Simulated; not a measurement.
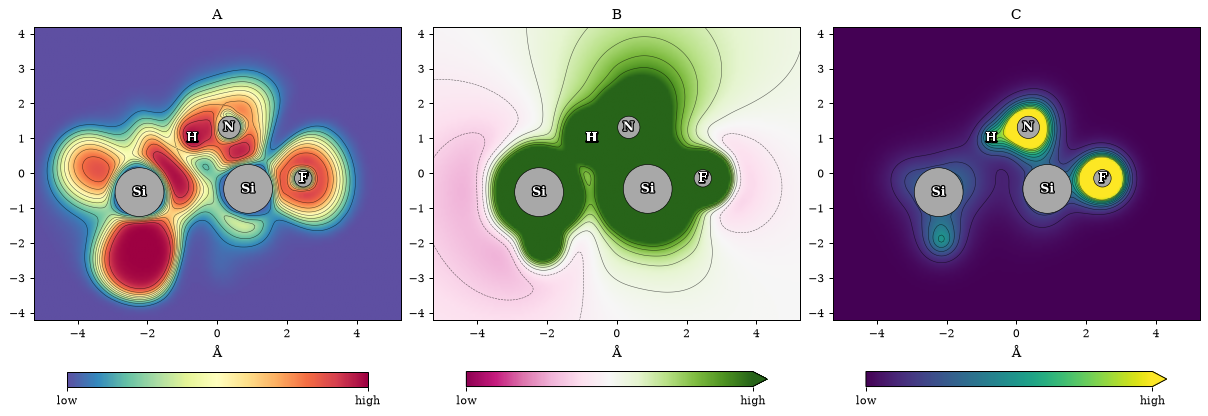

CH$_{6}$F$_{2}$NSi···H$_{3}$Si: 3 fields on the plane of atoms F4, Si1 and N7, with unlabelled colour scales. Grey discs cover the atomic cores.

A transition-state structure; geometry: PBE0-D4/def2-TZVP.

Theory: RKS PBE0-D4/def2-TZVPP.

> The panels show electron density, electron localisation function and electrostatic potential in some order. Assign them.

Panel A: electron localisation function. Panel B: electrostatic potential (strongly positive close to the atoms, with negative regions outside electron-rich atoms). Panel C: electron density. From the grid: Si2···H6 (2.16 Å): the density falls to about 0.32 e/Å³ on the way; the ELF peaks at about 0.95 between the atoms. Si–F (1.61 Å): ρ at the midpoint is about 1.2 e/Å³; the ELF peaks at about 0.85 in the valence shell of F, 0.6 Å from its nucleus, and is about 0.55 at the midpoint.

Time and hardware: the PBE0-D4/def2-TZVPP run behind this (15 atoms in its input) took 14 s of wall time on one NVIDIA H100 GPU, with 5 threads of AMD EPYC 7R13. The host and GPU were shared, so the time is rough. The program was a development build.
